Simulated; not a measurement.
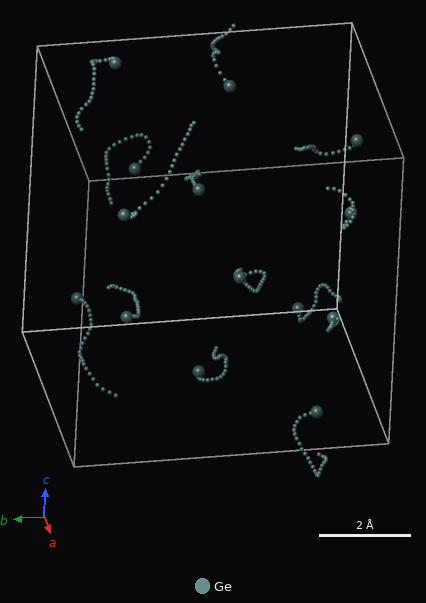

Molecular dynamics of an amorphous cell of composition Ge (14 atoms in the cell), 333 fs long. It starts from the last geometry of an earlier run, with fresh velocities. Dots mark each atom's position at evenly spaced times, in the colour of its element; spheres stand at the starting positions. Seen from a free direction in the simulation cell.

Method: DFT PBE, scalar-relativistic, plane waves, PAW. Settings: plane-wave cutoff 420 eV; k-point mesh 1 × 1 × 1; Fermi-Dirac smearing 0.186 eV; volume 0.96 times that of the reference cell; set temperature 2160 K; time step 3 fs.

Question: Describe the motion.

Answer: Root-mean-square distances from the starting positions over the second half, with the common drift of all atoms taken out: Ge 1.07 Å. That is a large part of the typical shortest distance between atoms in the first frame, about 2.3 Å and still growing: the atoms leave their places as in a liquid. Over the second half the temperature averages 1688 K (spread ±161 K). The potential energy still changes at the end, so equilibrium isn't shown. The potential energy in the second half lies on average 143 meV per atom below the first frame. The mean pressure there is 1.3 GPa.

Limits of the set-up: the periodic images lie only 6.7 Å apart, so the values are limited by the cell's size.

Cost: 6.7 min on 2 threads of Intel(R) Xeon(R) Processor @ 2.50GHz (Skylake/Cascade Lake) (shared host), peak memory 0.55 GiB.
